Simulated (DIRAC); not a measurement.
# BBr at HF/dyall-v2z (sfX2C, basis special B:cc-pVDZ, uncontracted yes)

Wanted: a point of an energy scan of BBr. 

The results are computed with DIRAC 26.1 (patched).

## 1. The structure to begin with

BBr: 2 atoms, total charge 0, spin state singlet.

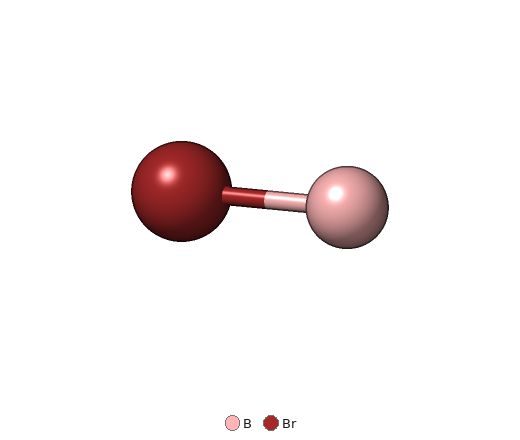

Viewed from a chosen angle; boron pink, bromine red.

## 2. A point of an energy scan at HF/dyall-v2z (sfX2C, basis special B:cc-pVDZ, uncontracted yes)

BBr.mol

```
DIRAC
BBr

C   2              A
        5.    1
B         0.00000000      0.00000000      0.00000000
LARGE BASIS cc-pVDZ
       35.    1
Br        0.00000000      0.00000000      1.94860256
LARGE BASIS dyall.v2z
FINISH
```

calc.inp

```
# DIRAC input
**DIRAC
.WAVE FUNCTION
**HAMILTONIAN
.X2C
.SPINFREE
**INTEGRALS
*READIN
.UNCONTRACT
**WAVE FUNCTION
.SCF
*END OF
```

The run is started by

```sh
$ pam --inp=calc.inp --mol=BBr.mol --noarch --mw=122 --aw=276
```

The program printed:

```text
SCF - CYCLE
                                   -----------

* Convergence on norm of error vector (gradient).
  Desired convergence:1.000D-07
  Allowed convergence:1.000D-06

* ERGVAL - convergence in total energy
[... 1 line left out ...]
* EVCVAL - convergence in error vector (gradient)
[... 14 lines left out ...]
                                   TOTAL ENERGY
[... 6 lines left out ...]
   Other contributions to the total energy
[... 3 lines left out ...]
   Total energy                             :    -2629.1071564680283
[... 52 lines left out ...]
* Occupation of subblocks
                       E1 :  A1   B1   B2   A2
  closed shells (f=1.0000):   11    4    4    1
 virtual shells (f=0.0000):   44   19   19    7
tot.num. of pos.erg shells:   55   23   23    8

* HOMO - LUMO gap:

    E(LUMO) :     0.05584402 au (symmetry B2 )
  - E(HOMO) :    -0.37786087 au (symmetry A1 )
  ------------------------------------------
    gap     :     0.43370489 au

 * Closing HDF5 checkpoint file
    - Checkpoint file contains all required data, can be used for restarts
    - Checkpoint file closed

*****************************************************
********** E N D   of   D I R A C  output  **********
*****************************************************

>>>> Total WALL time used in DIRAC: 2s
```

Wall time 1.9 s (1 thread of Intel Xeon 6975P-C (Granite Rapids), shared host); peak memory 0.07 GiB.

## 3. What came out

Level: HF/dyall-v2z (sfX2C, basis special B:cc-pVDZ, uncontracted yes).

```
     quantity           value
 total energy  -2629.10716 Eh
  HOMO energy       -10.28 eV
  LUMO energy         1.52 eV
HOMO–LUMO gap        11.80 eV
```
